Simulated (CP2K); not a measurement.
# PBE/DZVP-MOLOPT-SR-GTH (core potential) run of CH6B2O (SMILES BB(C)O)

What is the vertical singlet–triplet gap of CH6B2O at PBE/DZVP-MOLOPT-SR-GTH (core potential)? 

Program for the calculation: CP2K 2026.2.

1 further run of the same task is left out (set aside as unsound or not needed).

### Step 1. The structure to begin with

The species is CH6B2O (10 atoms), meant as a singlet with charge 0. SMILES: `BB(C)O`. Geometry: relaxed at PBE0-D4/def2-TZVP. This is one conformer, not always the lowest.

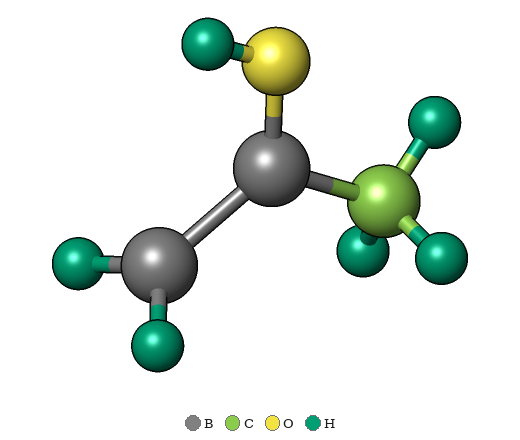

The structure, seen from a chosen angle (boron grey, carbon green, oxygen yellow, hydrogen teal).

### Step 2. The energy at PBE/DZVP-MOLOPT-SR-GTH (core potential)

Contents of molecule.xyz:

```xyz
10

B     -1.157400     0.826800    -0.622100
B      0.289400     0.045900    -0.271000
C      0.377300    -0.834700     1.032200
O      1.432600     0.117800    -1.017900
H     -2.010400     0.312100    -1.292200
H     -1.440400     1.898900    -0.162200
H     -0.546500    -1.371000     1.265900
H      1.200400    -1.552500     0.975700
H      0.572700    -0.174500     1.886700
H      1.365300     0.679800    -1.792300
```

Contents of molecule.inp:

```
&GLOBAL
 PROJECT molecule
 RUN_TYPE ENERGY
 PRINT_LEVEL MEDIUM
&END GLOBAL

&FORCE_EVAL
 METHOD QUICKSTEP
 &DFT
  BASIS_SET_FILE_NAME BASIS_MOLOPT
  POTENTIAL_FILE_NAME GTH_POTENTIALS
  &QS
   METHOD GPW
   EPS_DEFAULT 1.0E-10
  &END QS
  &MGRID
   CUTOFF 400
   REL_CUTOFF 50
   NGRIDS 4
  &END MGRID
  &POISSON
   PERIODIC NONE
   POISSON_SOLVER MULTIPOLE
  &END POISSON
  &SCF
   SCF_GUESS ATOMIC
   EPS_SCF 1.0E-06
   MAX_SCF 30
   &OT
    MINIMIZER DIIS
    PRECONDITIONER FULL_SINGLE_INVERSE
   &END OT
   &OUTER_SCF
    EPS_SCF 1.0E-06
    MAX_SCF 5
   &END OUTER_SCF
  &END SCF
  &XC
   &XC_FUNCTIONAL PBE
   &END XC_FUNCTIONAL
  &END XC
  &PRINT
   &MOMENTS
    PERIODIC F
    REFERENCE COM
    MAX_MOMENT 1
   &END MOMENTS
   &MO_CUBES
    NLUMO 5
    NHOMO -1
    WRITE_CUBE F
   &END MO_CUBES
   &HIRSHFELD OFF
   &END HIRSHFELD
  &END PRINT
 &END DFT
 &SUBSYS
  &CELL
   ABC 10.4 10.5 10.7
   PERIODIC NONE
  &END CELL
  &TOPOLOGY
   COORD_FILE_NAME molecule.xyz
   COORD_FILE_FORMAT XYZ
   &CENTER_COORDINATES
   &END CENTER_COORDINATES
  &END TOPOLOGY
  &KIND B
   BASIS_SET DZVP-MOLOPT-SR-GTH-q3
   POTENTIAL GTH-PBE-q3
  &END KIND
  &KIND C
   BASIS_SET DZVP-MOLOPT-SR-GTH-q4
   POTENTIAL GTH-PBE-q4
  &END KIND
  &KIND O
   BASIS_SET DZVP-MOLOPT-SR-GTH-q6
   POTENTIAL GTH-PBE-q6
  &END KIND
  &KIND H
   BASIS_SET DZVP-MOLOPT-SR-GTH-q1
   POTENTIAL GTH-PBE-q1
  &END KIND
 &END SUBSYS
&END FORCE_EVAL
```

Command:

```bash
OMP_NUM_THREADS=1 cp2k.psmp -i molecule.inp > molecule.out 2>&1
```

Standard output, shortened:

```text
CP2K| version string:                                       CP2K version 2026.2
[...]
 GLOBAL| Method name                                                        CP2K
[...]
 GLOBAL| Run type                                                         ENERGY
[...]
 DFT| Spin restricted Kohn-Sham (RKS) calculation                            RKS
 DFT| Multiplicity                                                             1
[...]
 DFT| Charge                                                                   0
[...]
 FUNCTIONAL| PBE:
 QS| Method:                                                                 GPW
[...]
 QS| Density cutoff [a.u.]:                                                200.0
[...]
 QS| Relative density cutoff [a.u.]:                                        25.0
[...]
                             - Atoms:                                         10
[...]
                             - Spherical basis functions:                     82
[...]
 Number of electrons:                                                         22
[...]
     1 OT DIIS     0.80E-01    1.6     0.15532584       -28.6460293107 -2.86E+01
[...]
    27 OT DIIS     0.80E-01    1.7     0.00000077       -30.9196156416 -1.41E-10
  *** SCF run converged in    27 steps ***
[...]
  Overlap energy of the core charge distribution:               0.00000463526905
  Self energy of the core charge distribution:                -75.44293672637048
  Core Hamiltonian energy:                                     23.14601404937995
  Hartree energy:                                              30.89821985851527
  Exchange-correlation energy:                                 -9.52091745842939
  Total energy:                                               -30.91961564163559
[...]
                     Mulliken Population Analysis
 #  Atom  Element  Kind  Atomic population                           Net charge
       1     B        1          3.253546                             -0.253546
       2     B        1          2.692095                              0.307905
       3     C        2          4.372193                             -0.372193
       4     O        3          6.207905                             -0.207905
       5     H        4          0.921863                              0.078137
       6     H        4          0.921909                              0.078091
       7     H        4          0.926224                              0.073776
       8     H        4          0.919977                              0.080023
       9     H        4          0.918927                              0.081073
      10     H        4          0.865361                              0.134639
 # Total charge                             22.000000                  0.000000
[...]
  Dipole moment [Debye]
    X= -0.1477182E+00 Y=  0.5692324E+00 Z= -0.6195495E+00  Total=      0.8542177
[...]
 HOMO - LUMO gap [eV] :    3.570341
 ENERGY| Total FORCE_EVAL ( QS ) energy [hartree]            -30.919615641635595
[...]
```

Wall time 47 s (1 thread of Arm Neoverse V1, shared host); peak memory 0.85 GiB.

### Step 3. The triplet

Contents of calc.inp:

```
&GLOBAL
   PROJECT calc
   RUN_TYPE ENERGY
   PRINT_LEVEL MEDIUM
&END GLOBAL

&FORCE_EVAL
   METHOD QS
   &DFT
      BASIS_SET_FILE_NAME BASIS_MOLOPT
      POTENTIAL_FILE_NAME GTH_POTENTIALS
      MULTIPLICITY 3
      SPIN_POLARIZED T
      &QS
         METHOD GPW
         EPS_DEFAULT 1.0E-10
      &END QS
      &MGRID
         CUTOFF 400
         REL_CUTOFF 50
         NGRIDS 4
      &END MGRID
      &POISSON
         PERIODIC NONE
         POISSON_SOLVER MULTIPOLE
      &END POISSON
      &SCF
         SCF_GUESS ATOMIC
         EPS_SCF 1.0E-05
         MAX_SCF 40
         &OT
            MINIMIZER DIIS
            PRECONDITIONER FULL_ALL
         &END OT
         &OUTER_SCF
            EPS_SCF 1.0E-05
            MAX_SCF 2
         &END OUTER_SCF
      &END SCF
      &XC
         &XC_FUNCTIONAL PBE
         &END XC_FUNCTIONAL
      &END XC
      &PRINT
         &MOMENTS
            PERIODIC F
            REFERENCE COM
            MAX_MOMENT 1
         &END MOMENTS
         &MO_CUBES
            NLUMO 2
            NHOMO -1
            WRITE_CUBE F
         &END MO_CUBES
         &HIRSHFELD OFF
         &END HIRSHFELD
      &END PRINT
   &END DFT
   &SUBSYS
      &CELL
         ABC 10.4 10.5 10.7
         PERIODIC NONE
      &END CELL
      &COORD
         UNIT bohr
         B     -2.1871690     1.5624256    -1.1755986
         B      0.5468867     0.0867384    -0.5121158
         C      0.7129937    -1.5773544     1.9505753
         O      2.7072216     0.2226097    -1.9235522
         H     -3.7991054     0.5897835    -2.4419041
         H     -2.7219615     3.5884009    -0.3065136
         H     -1.0327353    -2.5908145     2.3922043
         H      2.2684272    -2.9337998     1.8438058
         H      1.0822462    -0.3297572     3.5653463
         H      2.5800431     1.2846358    -3.3869561
      &END COORD
      &TOPOLOGY
         &CENTER_COORDINATES
         &END CENTER_COORDINATES
      &END TOPOLOGY
      &KIND B
         BASIS_SET DZVP-MOLOPT-SR-GTH-q3
         POTENTIAL GTH-PBE-q3
      &END KIND
      &KIND C
         BASIS_SET DZVP-MOLOPT-SR-GTH-q4
         POTENTIAL GTH-PBE-q4
      &END KIND
      &KIND O
         BASIS_SET DZVP-MOLOPT-SR-GTH-q6
         POTENTIAL GTH-PBE-q6
      &END KIND
      &KIND H
         BASIS_SET DZVP-MOLOPT-SR-GTH-q1
         POTENTIAL GTH-PBE-q1
      &END KIND
   &END SUBSYS
&END FORCE_EVAL
```

Command:

```bash
OMP_NUM_THREADS=1 cp2k.psmp -i calc.inp > calc.out 2>&1
```

Standard output, shortened:

```text
CP2K| version string:                                       CP2K version 2026.2
[...]
 GLOBAL| Method name                                                        CP2K
[...]
 GLOBAL| Run type                                                         ENERGY
[...]
 DFT| Spin unrestricted (spin-polarized) Kohn-Sham calculation               UKS
 DFT| Multiplicity                                                             3
[...]
 DFT| Charge                                                                   0
[...]
 FUNCTIONAL| PBE:
 QS| Method:                                                                 GPW
[...]
 QS| Density cutoff [a.u.]:                                                200.0
[...]
 QS| Relative density cutoff [a.u.]:                                        25.0
[...]
                             - Atoms:                                         10
[...]
                             - Spherical basis functions:                     82
[...]
 Number of electrons:                                                         12
[...]
     1 OT DIIS     0.15E+00    2.6     0.09153579       -28.6437601510 -2.86E+01
[...]
    10 OT DIIS     0.15E+00    2.9     0.00000359       -30.8045921080 -4.90E-08
  *** SCF run converged in    10 steps ***
[...]
  Overlap energy of the core charge distribution:               0.00000463527059
  Self energy of the core charge distribution:                -75.44293672637048
  Core Hamiltonian energy:                                     23.08123145757252
  Hartree energy:                                              31.02086011704556
  Exchange-correlation energy:                                 -9.46375159147094
  Total energy:                                               -30.80459210795275
[...]
  Dipole moment [Debye]
    X=  0.1987067E+01 Y= -0.8163132E+00 Z=  0.2531294E+00  Total=      2.1630712
[...]
 HOMO - LUMO gap [eV] :    1.410963
 ENERGY| Total FORCE_EVAL ( QS ) energy [hartree]            -30.804592107952750
[...]
```

It took 2.5 min on 1 thread of Arm Neoverse V1, shared host; peak memory 1.1 GiB.

### Step 4. Outcome

At PBE/DZVP-MOLOPT-SR-GTH (core potential):

```
                                        quantity         value
                           singlet: total energy  -30.91962 Eh
                          singlet: dipole moment        0.85 D
                            singlet: HOMO energy      -6.25 eV
                            singlet: LUMO energy      -2.68 eV
                          singlet: HOMO–LUMO gap       3.57 eV
                           triplet: total energy  -30.80459 Eh
                          triplet: dipole moment        2.16 D
     triplet: HOMO energy (highest over α and β)      -3.28 eV
                                   triplet: ⟨S²⟩         2.005
vertical energy of the triplet above the singlet      3.130 eV
```

What this shows: At this shape the triplet lies 3.13 eV (72 kcal/mol) above the singlet.
